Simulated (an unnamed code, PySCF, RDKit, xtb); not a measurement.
# Which structure has the formula As2?

Given the formula As2 and nothing else, which arrangement of the atoms is the most stable in the gas at 298.15 K, and what are its properties?

The funnel: GFN2-xTB relaxations, single points with a density functional, relaxations at PBE0-D3(BJ)/pcseg-1, harmonic vibrations, and a last energy at a higher level. All values are calculated.

3 further runs of the same task are left out: 3 set aside as unsound or not needed.

## Step 1: Possible bonding patterns

All bonding patterns within simple valence rules are listed by program: one Lewis structure each, at most two rings and one unusual centre or charged pair. O–O, O–halogen and N–halogen bonds and N–N–N chains are not drawn. That gives 1 candidate.

```tsv
label	SMILES	spin
c152	[As]#[As]	singlet
```

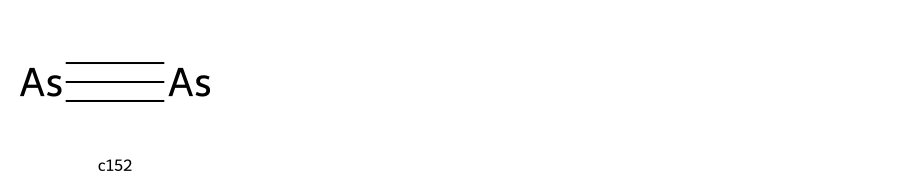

Structural formulas of the candidates.

Candidates are built by distance geometry, with a force field where one applies, in up to four conformers (letters a to d). 2 starts with atoms placed at random are added, to find patterns that the rules miss.

## Step 2: First filter: tight binding

All 3 starts are relaxed the same way. One of them, c152a (enumerated, embedded by distance geometry and UFF), in full:

The input, start.xyz:

```xyz
2
c152a
As    -2.156741     0.547127    -2.113623
As    -0.425750    -0.884664    -1.866134
```

On the command line:

```bash
$ xtb start.xyz --gfn 2 --opt
```

What it wrote, cut to the lines that bear on the results:

```text
* xtb version 6.7.1
[...]
          :  # basis functions                  20          :
[...]
          :  # electrons                        10          :
[...]
          :  Hamiltonian                  GFN2-xTB          :
[...]
          :  net charge                          0          :
          :  unpaired electrons                  0          :
[...]
   *** convergence criteria satisfied after 9 iterations ***
[...]
   *** GEOMETRY OPTIMIZATION CONVERGED AFTER 7 ITERATIONS ***
[...]
   *** convergence criteria satisfied after 3 iterations ***
[...]
         ::                     SUMMARY                     ::
         :::::::::::::::::::::::::::::::::::::::::::::::::::::
         :: total energy              -4.725965857540 Eh    ::
         :: gradient norm              0.000309252987 Eh/a0 ::
         :: HOMO-LUMO gap              2.734777724708 eV    ::
         ::.................................................::
         :: SCC energy                -4.746740380355 Eh    ::
         :: -> isotropic ES           -0.003847972806 Eh    ::
         :: -> anisotropic ES          0.000005387252 Eh    ::
         :: -> anisotropic XC          0.000833320287 Eh    ::
         :: -> dispersion             -0.001060865373 Eh    ::
         :: repulsion energy           0.020774522815 Eh    ::
         :: add. restraining           0.000000000000 Eh    ::
         :: total charge              -0.000000000000 e     ::
         :::::::::::::::::::::::::::::::::::::::::::::::::::::
[...]
         5        2.0000           -0.3407953              -9.2735 (HOMO)
         6                         -0.2402941              -6.5387 (LUMO)
[...]
     #   Z          covCN         q      C6AA      α(0)
     1  33 As       0.980     0.000   248.476    29.912
     2  33 As       0.980    -0.000   248.476    29.912
[...]
     #   Z sym  total        # sym  WBO       # sym  WBO       # sym  WBO
 ---------------------------------------------------------------------------
     1  33 As   2.996 --     2 As   2.996
     2  33 As   2.996 --     1 As   2.996
 ---------------------------------------------------------------------------
[...]
molecular dipole:
                 x           y           z       tot (Debye)
 q only:       -0.000       0.000      -0.000
   full:        0.000       0.000       0.000       0.000
molecular quadrupole (traceless):
[...]
          | TOTAL ENERGY               -4.725965857540 Eh   |
          | GRADIENT NORM               0.000309252987 Eh/α |
          | HOMO-LUMO GAP               2.734777724708 eV   |
           -------------------------------------------------
[...]
```

## Step 3: Distinct minima at GFN2-xTB

3 of the 3 relaxations converged; 2 ended on a minimum already found. 1 distinct structure remains:

```tsv
label	start	SMILES after	spin	energy (kcal/mol)
c125	random and drawn	[As]#[As]	singlet	0.0
```

## Step 4: Second filter: single points

A choice of the minima (the low ones first, few conformers of a pattern, up to a cap) and the lowest that fell apart get a single point at r2SCAN-D4/def2-SVP on the tight-binding geometry, and one at HF/STO-3G for comparison. The lowest singlets are also tried as triplets at the same geometry (label ending in t). The first, c125:

The input, input.yaml:

```yaml
crystal:
  periodic: [false, false, false]
  atoms:
    - {symbol: As, position_ang: [-0.565309, -0.634895, 0.902426]}
    - {symbol: As, position_ang: [0.664789, 0.576825, -0.282736]}
basis:
  gaussian:
    orbitals: def2-SVP
hamiltonian:
  xc: {name: r2SCAN}
  dispersion: d4
scf:
  lower_state_search: "off"
```

On the command line:

```bash
$ dft run input.yaml --threads 1 --pin off --max-ram 2610MiB --events-out events.jsonl --progress --plain --runs-dir runs
```

What it wrote:

```text
Warning: RAYON_NUM_THREADS=1 ignored (pool sized by the plan → 1); use --threads N
Functional definition: r2SCAN
  name "r2SCAN"
  parameter k0 = 0.174
  parameter k1 = 0.065
  parameter a1 = 4.9479
  exchange = r2scan_x(k0 = k0, k1 = k1, a1 = a1)
  correlation = r2scan_c
these checks for a lower state are left out or cut short: stability, starts, cluster_reference, orbital_swaps, neighbouring_geometries, increment
726 factors; their error is unknown
mean field evaluation 1: about -121667.4007 eV, gradient 1.2e1 eV
mean field evaluation 2: about -121667.5272 eV, gradient 8.0e0 eV
mean field evaluation 4: about -121667.6894 eV, gradient 2.1e-1 eV
mean field evaluation 8: about -121667.6200 eV, gradient 1.3e-2 eV
mean field -121667.62001747 eV, -4471.2025663672 hartree, gradient 1.1e-7 eV, S^2 0.000000; 0 other end points of the search recorded, 0 dependent functions left out
reference -121667.62002338 eV, -4471.2025665843 hartree; 33, 33 occupied and 31, 31 virtual orbitals, 726 factors
Total energy: -121667.62870053 eV, -4471.2028854636 hartree
Checks for a lower state left out: stability, starts, cluster_reference, orbital_swaps, neighbouring_geometries, increment
```

Wall time 2.9 s (1 thread of AMD EPYC (Zen 3), shared host).

Relative energies in kcal/mol, each column from its lowest structure that stays in one piece:

```tsv
label	SMILES	spin	GFN2-xTB	HF/STO-3G	r2SCAN-D4/def2-SVP
c125	[As]#[As]	singlet	0.0	0.0	0.0
c125t	[As]#[As]	triplet	–	–	52.6
```

## Step 5: Refinement at PBE0-D3(BJ)/pcseg-1

2 candidates are relaxed at PBE0-D3(BJ)/pcseg-1 (chosen among the lowest in one piece, with other spins of them). The first, c125:

The input, input.yaml:

```yaml
crystal:
  periodic: [false, false, false]
  atoms:
    - {symbol: As, position_ang: [-0.565309, -0.634895, 0.902426]}
    - {symbol: As, position_ang: [0.664789, 0.576825, -0.282736]}
basis:
  gaussian: {orbitals: pcseg-1.json}
hamiltonian: {xc: pbe0, dispersion: d3bj}
scf: {lower_state_search: "off"}
relax: {f_tol: 0.003}
```

The basis set pcseg-1 is read from a file made from the Basis Set Exchange's data (not shown).

On the command line:

```bash
$ dft run input.yaml --threads 1 --pin off --max-ram 2610MiB --events-out events.jsonl --progress --plain --runs-dir runs
```

What it wrote, cut to the lines that bear on the results:

```text
Warning: RAYON_NUM_THREADS=1 ignored (pool sized by the plan → 1); use --threads N
[...]
Functional definition: PBE0
  name "PBE0"
[...]
526 factors; integrals over basis functions are off by at most 2.0e-4 eV
[...]
mean field -121654.13921306 eV, -4470.7071559427 hartree, gradient 4.9e-6 eV, S^2 0.000000; 0 other end points of the search recorded, 0 dependent functions left out
[...]
reference -121654.13922748 eV, -4470.7071564728 hartree; 33, 33 occupied and 21, 21 virtual orbitals, 526 factors
relax step   1: F+E_penalty+E_count = -121654.18120715 eV  Δ(F+E_penalty+E_count) = +0.000e0 eV  max|allowed force component| = 1.075e-1 eV/Å  Δτ_max = 0.0000 Å  (12 SCF iters, accepted)
[...]
relax step   2: F+E_penalty+E_count = -121654.18160058 eV  Δ(F+E_penalty+E_count) = -3.934e-4 eV  max|allowed force component| = 5.670e-2 eV/Å  Δτ_max = 0.0047 Å  (18 SCF iters, accepted)
[...]
relax step   3: F+E_penalty+E_count = -121654.18175801 eV  Δ(F+E_penalty+E_count) = -1.574e-4 eV  max|allowed force component| = 8.080e-4 eV/Å  Δτ_max = 0.0016 Å  (12 SCF iters, accepted)
Total energy: -121654.18177244 eV, -4470.7087199711 hartree
Atom 0 at    -0.567099    -0.636658     0.904150 Å, force     0.000808     0.000796    -0.000778 eV/Å
Atom 1 at     0.666579     0.578588    -0.284460 Å, force    -0.000808    -0.000796     0.000778 eV/Å
Dipole moment:     0.000000     0.000000    -0.000000 e Å
Checks for a lower state left out: stability, starts, cluster_reference, orbital_swaps, neighbouring_geometries, increment
```

It took 9.3 s on 1 thread of AMD EPYC (Zen 3), shared host.

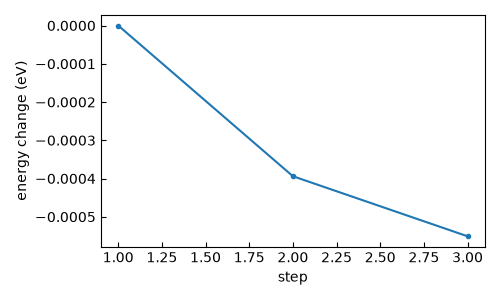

Energy along the run, all evaluated steps.

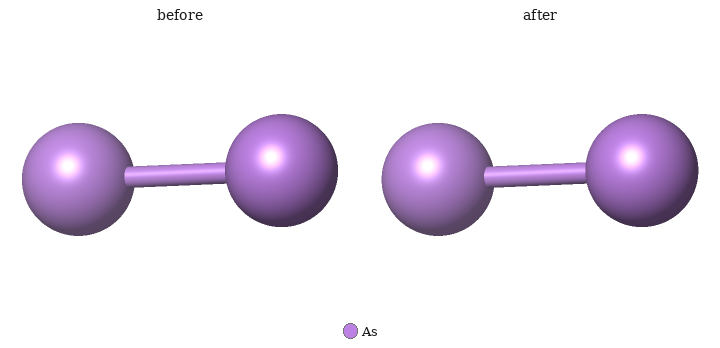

Before and after, at one scale.

After the run. Bond lengths: As1–As2 2.100 Å.

## Step 6: After refinement

```tsv
label	spin	r2SCAN-D4/def2-SVP (kcal/mol)	PBE0-D3(BJ)/pcseg-1, relaxed (kcal/mol)	time
c125	singlet	0.0	0.0	9.3 s
c125t	triplet	52.6	42.7	72 s
```

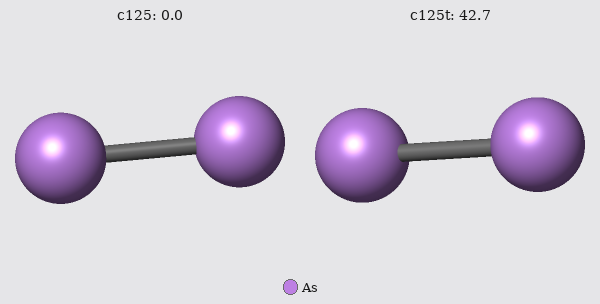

The relaxed structures, with energies at PBE0-D3(BJ)/pcseg-1 in kcal/mol.

## Step 7: Are they minima? Harmonic frequencies

The lowest few in one piece go on as finalists. Harmonic vibrations at PBE0-D3(BJ)/pcseg-1 test each finalist and give the zero-point energy and the thermal terms. The first, c125:

The input, input.yaml:

```yaml
basis:
  gaussian:
    orbitals: pcseg-1.json
crystal:
  periodic: [false, false, false]
  atoms:
    - {symbol: As, position_ang: [0.000000, 0.000000, -1.050188]}
    - {symbol: As, position_ang: [0.000000, 0.000000, 1.050188]}
hamiltonian:
  xc: {name: PBE0}
  dispersion: d3bj
scf:
  lower_state_search: off
phonons: {}
```

The basis set pcseg-1 is read from a file made from the Basis Set Exchange's data (not shown).

On the command line:

```bash
$ dft run input.yaml --threads 1 --pin off --max-ram 2610MiB --events-out events.jsonl --progress --plain --runs-dir runs
```

What it wrote, cut to the lines that bear on the results:

```text
Warning: RAYON_NUM_THREADS=1 ignored (pool sized by the plan → 1); use --threads N
[... 2 set-up lines as earlier in the session ...]
[...]
526 factors; integrals over basis functions are off by at most 2.1e-4 eV
[...]
mean field -121654.13976836 eV, -4470.7071763498 hartree, gradient 4.9e-6 eV, S^2 0.000000; 0 other end points of the search recorded, 0 dependent functions left out
[...]
reference -121654.13978279 eV, -4470.7071768800 hartree; 33, 33 occupied and 21, 21 virtual orbitals, 526 factors
[...]
526 factors; integrals over basis functions are off by at most 2.1e-4 eV
[...]
mean field -121654.13976836 eV, -4470.7071763498 hartree, gradient 3.2e-7 eV, S^2 0.000000; 0 other end points of the search recorded, 0 dependent functions left out
[...]
reference -121654.13978279 eV, -4470.7071768799 hartree; 33, 33 occupied and 21, 21 virtual orbitals, 526 factors
[...]
reference -121654.13969078 eV, -4470.7071734986 hartree; 33, 33 occupied and 21, 21 virtual orbitals, 526 factors
[...]
526 factors; integrals over basis functions are off by at most 2.1e-4 eV
mean field -121654.13967377 eV, -4470.7071728734 hartree, gradient 8.1e-7 eV, S^2 0.000000; 0 other end points of the search recorded, 0 dependent functions left out
[...]
reference -121654.13968819 eV, -4470.7071734036 hartree; 33, 33 occupied and 21, 21 virtual orbitals, 526 factors
Total energy: -121654.18177244 eV, -4470.7087199710 hartree
Atom 0 at     0.000000     0.000000    -1.050188 Å, force    -0.000000    -0.000000     0.001383 eV/Å
Atom 1 at     0.000000     0.000000     1.050188 Å, force     0.000000     0.000000    -0.001383 eV/Å
Dipole moment:     0.000000     0.000000    -0.000000 e Å
Vibrations: 465.57 cm⁻¹, zero-point energy 0.028862 eV
Checks for a lower state left out: stability, starts, cluster_reference, orbital_swaps, neighbouring_geometries, increment
```

Wall time 19 s (1 thread of AMD EPYC (Zen 3), shared host).

## Step 8: Thermal terms of the finalists

At 298.15 K and 1 atm, ideal gas, rigid rotor and harmonic oscillator:

```tsv
label	SMILES	spin	point group	lowest mode (cm⁻¹)	zero-point (kcal/mol)	G − E (kcal/mol)
c125	[As]#[As]	singlet	D∞h	466	0.7	-14.2
c125t	[As]#[As]	triplet	D∞h	351	0.5	-15.2
```

## Step 9: Energies at the top level

Single points at CCSD(T)/def2-TZVPP on the refined geometries decide the order.

c125, CCSD(T)/def2-TZVPP:

The input, input.yaml:

```yaml
crystal:
  periodic: [false, false, false]
  atoms:
    - symbol: As
      position_ang: [0.000000, 0.000000, -1.050188]
    - symbol: As
      position_ang: [0.000000, 0.000000, 1.050188]
basis:
  gaussian: {orbitals: def2-TZVPP}
correlation: {method: ccsd_t, frozen_orbitals: {As: 9}}
```

On the command line:

```bash
$ dft run input.yaml --threads 1 --pin off --max-ram 2610MiB --events-out events.jsonl --progress --plain --runs-dir runs
```

What it wrote, cut to the lines that bear on the results:

```text
Warning: RAYON_NUM_THREADS=1 ignored (pool sized by the plan → 1); use --threads N
Functional definition: HF
  name "HF"
[...]
647 factors; integrals over basis functions are off by at most 1.1e-3 eV
[...]
mean field -121591.55513795 eV, -4468.4072336035 hartree, gradient 2.6e-6 eV, S^2 0.000000; 0 other end points of the search recorded, 0 dependent functions left out; unrestricted orbitals would lower it
18 core orbitals not correlated: weight in the atoms' cores, before any rotation towards them, 1.000 or more for the frozen orbitals, at most 0.000 for the correlated occupied ones
reference -121591.55513795 eV, -4468.4072336035 hartree; 15, 15 occupied and 63, 63 virtual orbitals, 647 factors
second order -13.92017719 eV of doubles, -0.00000000 eV of singles
cycle   1  -13.10113869 eV  change    8.2e-1 eV  update   1.2e-1
[...]
cycle   9  -13.70816368 eV  change    2.1e-5 eV  update   7.5e-6
perturbative correction -0.74834191 eV, -0.0275010580 hartree
Total energy: -121606.01164355 eV, -4468.9385003851 hartree
```

It took 16 s on 1 thread of AMD EPYC (Zen 3), shared host.

## Step 10: c125t at CCSD(T)/def2-TZVPP

The input, input.yaml:

```yaml
crystal:
  periodic: [false, false, false]
  atoms:
    - symbol: As
      position_ang: [0.000000, 0.000000, -1.144610]
    - symbol: As
      position_ang: [0.000000, 0.000000, 1.144610]
basis:
  gaussian: {orbitals: def2-TZVPP}
magnetization: {spin_polarized: true, initial_magnetization: 2}
correlation: {method: ccsd_t, frozen_orbitals: {As: 9}}
scf: {omitted_lower_state_checks: [cluster_reference]}
```

On the command line:

```bash
$ dft run input.yaml --threads 1 --pin off --max-ram 2610MiB --events-out events.jsonl --progress --plain --runs-dir runs
```

What it wrote, cut to the lines that bear on the results:

```text
Warning: RAYON_NUM_THREADS=1 ignored (pool sized by the plan → 1); use --threads N
[... 2 set-up lines as earlier in the session ...]
[...]
645 factors; integrals over basis functions are off by at most 1.1e-3 eV
[...]
mean field -121590.94817167 eV, -4468.3849280040 hartree, gradient 2.3e-6 eV, S^2 2.672558; 16 other end points of the search recorded, 0 dependent functions left out
18 core orbitals not correlated: weight in the atoms' cores, before any rotation towards them, 1.000 or more for the frozen orbitals, at most 0.000 for the correlated occupied ones
reference -121590.94817167 eV, -4468.3849280040 hartree; 16, 14 occupied and 62, 64 virtual orbitals, 645 factors
second order -11.68476584 eV of doubles, -0.00000000 eV of singles
cycle   1  -11.61154846 eV  change    7.3e-2 eV  update   1.0e-1
[...]
cycle  15  -12.35821421 eV  change   -1.7e-5 eV  update   2.1e-5
perturbative correction -0.62640133 eV, -0.0230198242 hartree
WARN: the results are in doubt because among natural orbitals full CI differs from the method by -0.133 eV
Total energy: -121603.93278721 eV, -4468.8621038239 hartree
In doubt: among natural orbitals full CI differs from the method by -0.133 eV
Checks for a lower state left out: cluster_reference
```

Run time: 2 min. Hardware: 1 thread of AMD EPYC (Zen 3), shared host; peak memory 0.5 GiB.

The reference is strongly spin-contaminated for c125t (⟨S²⟩ 2.67), so the correlated energies there are unreliable.

For c125 the log finds that unrestricted Hartree-Fock orbitals lie lower, a sign to watch the closed-shell reference there.

## Step 11: Putting it together

Energies in kcal/mol from c125; G adds the thermal terms to the CCSD(T)/def2-TZVPP energy. The columns left of the relaxed level are at the tight-binding geometries.

```tsv
label	SMILES	spin	r2SCAN-D4/def2-SVP	PBE0-D3(BJ)/pcseg-1	HF/def2-TZVPP	MP2/def2-TZVPP	CCSD(T)/def2-TZVPP	G	share at equilibrium	T1
c125	[As]#[As]	singlet	0.0	0.0	0.0	0.0	0.0	0.0	100.0 %	0.012
c125t	[As]#[As]	triplet	52.6	42.7	14.0	65.5	47.9	47.0	< 0.1 %	0.046
```

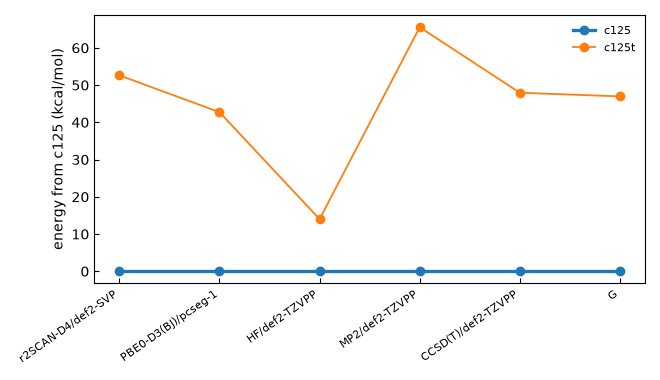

The finalists at each level, measured from c125.

Lowest found: c125, `[As]#[As]`, a singlet of point group D∞h. Bond lengths: As1–As2 2.100 Å.

```xyz
2

As    0.0000    0.0000   -1.0502
As    0.0000    0.0000    1.0502
```

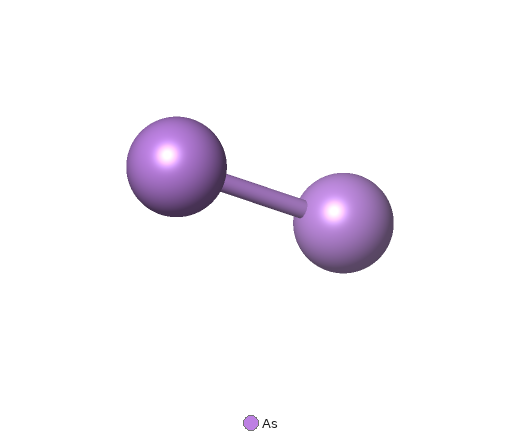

The lowest structure found, seen from a chosen angle (arsenic purple).

## Step 12: Density, orbitals and dipole (PBE0/def2-TZVPD)

The input, input.yaml:

```yaml
basis:
  gaussian: {orbitals: def2-TZVPD}
crystal:
  periodic: [false, false, false]
  atoms:
    - {symbol: As, position_ang: [0.000000, 0.000000, -1.050188]}
    - {symbol: As, position_ang: [0.000000, 0.000000, 1.050188]}
hamiltonian: {xc: pbe0}
output: {forces: true, orbitals: {seedname: orbitals}}
```

On the command line:

```bash
$ dft run input.yaml --threads 1 --pin off --max-ram 2610MiB --events-out events.jsonl --progress --plain --runs-dir runs
```

What it wrote, cut to the lines that bear on the results:

```text
Warning: RAYON_NUM_THREADS=1 ignored (pool sized by the plan → 1); use --threads N
[... 2 set-up lines as earlier in the session ...]
[...]
874 factors; their error is unknown
[...]
mean field -121668.01705119 eV, -4471.2171570874 hartree, gradient 3.7e-6 eV, S^2 0.000000; 0 other end points of the search recorded, 0 dependent functions left out
[...]
reference -121668.01707092 eV, -4471.2171578122 hartree; 33, 33 occupied and 75, 75 virtual orbitals, 874 factors
Total energy: -121668.01707092 eV, -4471.2171578122 hartree
Atom 0 at     0.000000     0.000000    -1.050188 Å, force    -0.000000    -0.000000     0.369510 eV/Å
Atom 1 at     0.000000     0.000000     1.050188 Å, force     0.000000     0.000000    -0.369510 eV/Å
Dipole moment:     0.000000    -0.000000    -0.000000 e Å
```

It took 7.8 s on 1 thread of AMD EPYC (Zen 3), shared host.

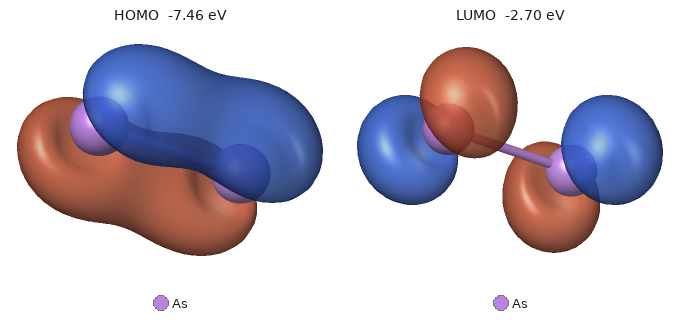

Frontier orbitals of this run, surfaces at ±0.2 Å^-3/2.

## Step 13: Frequencies after a tight-binding relaxation (GFN2-xTB)

The input, start.xyz:

```xyz
2
c125
As     0.000000     0.000000    -1.050188
As     0.000000     0.000000     1.050188
```

On the command line:

```bash
$ xtb start.xyz --gfn 2 --ohess tight
```

What it wrote, cut to the lines that bear on the results:

```text
* xtb version 6.7.1
[...]
          :  # basis functions                  20          :
[...]
          :  # electrons                        10          :
[...]
          :  Hamiltonian                  GFN2-xTB          :
[...]
          :  net charge                          0          :
          :  unpaired electrons                  0          :
[...]
   *** convergence criteria satisfied after 9 iterations ***
[...]
   *** GEOMETRY OPTIMIZATION CONVERGED AFTER 4 ITERATIONS ***
[...]
   *** convergence criteria satisfied after 3 iterations ***
[...]
         ::                     SUMMARY                     ::
         :::::::::::::::::::::::::::::::::::::::::::::::::::::
         :: total energy              -4.725965917514 Eh    ::
         :: gradient norm              0.000098360994 Eh/a0 ::
         :: HOMO-LUMO gap              2.733859595563 eV    ::
         ::.................................................::
         :: SCC energy                -4.746706050907 Eh    ::
         :: -> isotropic ES           -0.003849398237 Eh    ::
         :: -> anisotropic ES          0.000005340642 Eh    ::
         :: -> anisotropic XC          0.000833385406 Eh    ::
         :: -> dispersion             -0.001060863828 Eh    ::
         :: repulsion energy           0.020740133393 Eh    ::
         :: add. restraining           0.000000000000 Eh    ::
         :: total charge               0.000000000000 e     ::
         :::::::::::::::::::::::::::::::::::::::::::::::::::::
[...]
         5        2.0000           -0.3407767              -9.2730 (HOMO)
         6                         -0.2403093              -6.5391 (LUMO)
[...]
     #   Z          covCN         q      C6AA      α(0)
     1  33 As       0.980     0.000   248.476    29.912
     2  33 As       0.980    -0.000   248.476    29.912
[...]
molecular dipole:
                 x           y           z       tot (Debye)
 q only:       -0.000      -0.000      -0.000
   full:       -0.000      -0.000      -0.000       0.000
molecular quadrupole (traceless):
[...]
          | TOTAL ENERGY               -4.725965917514 Eh   |
          | TOTAL ENTHALPY             -4.721294031717 Eh   |
          | TOTAL FREE ENERGY          -4.748514621157 Eh   |
          | GRADIENT NORM               0.000098360681 Eh/α |
[...]
```

(Continued in part 2 of 2.)
